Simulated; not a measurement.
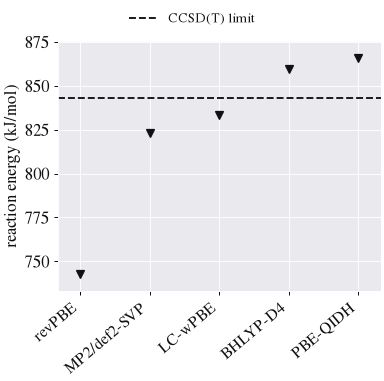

Electronic reaction energy of SiHOF₃ (O[Si](F)(F)F) → HOF (OF) + SiF₂ (F[Si]F) [singlet] (SMILES in brackets) at several levels (functionals in def2-TZVPP unless a basis is named), isolated molecules at PBE0-D4 triple-zeta geometries, minima by their frequencies, no zero-point or thermal terms. The line is frozen-core CCSD(T) at the basis limit (MP2 extrapolated from triple and quadruple zeta, plus CCSD(T) less MP2 in a smaller set). PBE-QIDH holds a correlation term that converges slowly with the basis, so part of the distance to the limit is basis error. No dispersion term is added to revPBE, LC-wPBE and PBE-QIDH. The distance of MP2/def2-SVP to the limit includes basis error. The limit lies 12.5 kJ/mol from CCSD(T)/def2-TZVPP, so the line itself is uncertain by a part of that.

Question: What do zero-point energy and temperature add?

Answer: Zero-point change −12.5 kJ/mol; at 298.15 K and 1 bar the CCSD(T) limit plus thermal terms gives an enthalpy of reaction of 834.6 and a free energy of 784.9 kJ/mol (harmonic PBE0-D4 modes, ideal gas).

Question: Which level comes closest to the line (CCSD(T) limit), and which misses most?

Answer: Closest LC-wPBE (833.2 kJ/mol), against 843.2 kJ/mol; farthest revPBE (742.7 kJ/mol).
